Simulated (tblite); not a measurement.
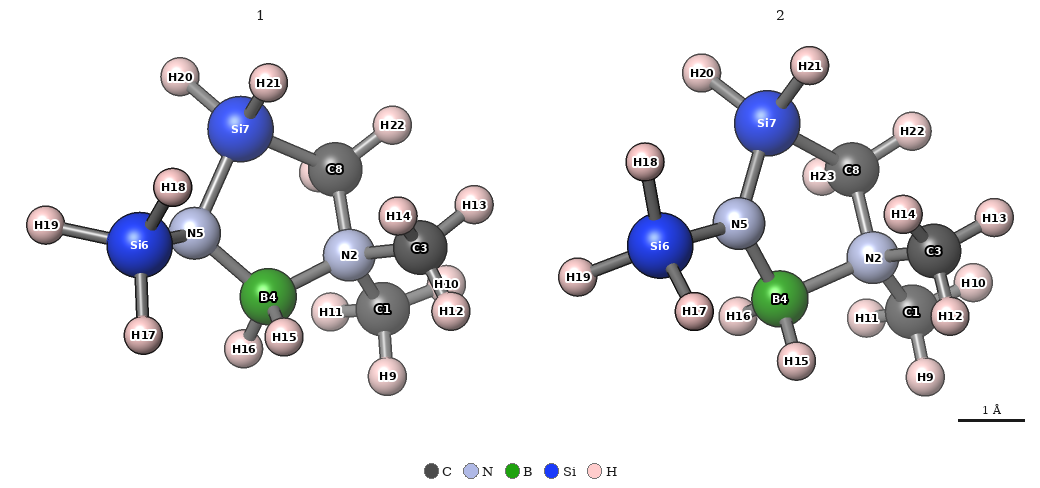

Two geometries of C3H15BN2Si2, drawn at one scale. One is the start of a relaxation, the other its converged end. The picture is a ball-and-stick view, seen at a tilt.

Theory: GFN2-xTB geometry optimisation, gas phase (tblite). 

Question: Which one is relaxed?

Answer: Structure 2 is the relaxed one. The atom that moves furthest after the best rigid fit is H18 (0.85 Å). Largest moves by element: H 0.85 Å, N 0.64 Å, Si 0.21 Å, C 0.16 Å, B 0.15 Å. Near-neighbour distances that change, for instance: N2–B4 1.475 → 1.639 Å, N5–Si7 1.760 → 1.704 Å, Si7–C8 1.868 → 1.914 Å, B4–N5 1.502 → 1.543 Å. Among the angles between lasting bonds that change: Si6–N5–Si7 115.1° → 127.0°, N2–B4–N5 113.8° → 103.6°, N5–Si7–H20 109.3° → 118.8°. Groups turn about N2–B4 by about 30°. The energy falls by 123.6 kJ/mol in 163 geometry steps.

Run time: the GFN2-xTB geometry optimisation behind this (23 atoms in its input) took 2.8 s of wall time on one thread of Arm Neoverse N1, with a peak memory of 0.18 GiB. The host was shared with other jobs.
